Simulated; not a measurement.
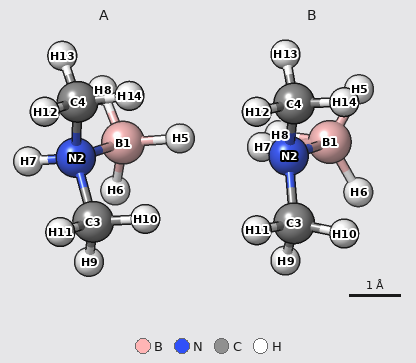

Two geometries of C2H10BN (started from a transition state, displaced along its imaginary mode), drawn at one scale. One is the start of a relaxation, the other its converged end. Style: ball-and-stick. Shown from a free direction.

The calculation used an electronic-structure code, RKS PBE0-D4/def2-TZVP. Settings: force threshold 0.005 eV/Å; at most 200 steps.

Question: Which one is relaxed?

Answer: Structure A is the relaxed one. The largest move after the best rigid fit is that of H5, 1.21 Å. By element the largest moves are H 1.21 Å, C 0.23 Å, N 0.13 Å, B 0.05 Å. Near-neighbour distances that change, for instance: B1–H7 1.437 → 2.136 Å, N2–H7 1.079 → 1.016 Å, B1–N2 1.656 → 1.624 Å, B1–H5 1.199 → 1.216 Å. Among the angles between lasting bonds that change: B1–N2–H7 59.0° → 105.6°, C3–N2–H7 121.2° → 108.0°, N2–B1–H8 95.8° → 105.7°. Among other motions, groups turn about B1–N2 by about 60°. After 14 accepted moves (15 points after the start) the energy has fallen by 30.0 kcal/mol. Largest force component: 2.1 eV/Å at the start, 0.0045 eV/Å at the end. The line search rejected the trial step at point 5 of the run, counted from 0. The run took 41 s on 4 threads of Arm Neoverse V1, with other jobs on the host.
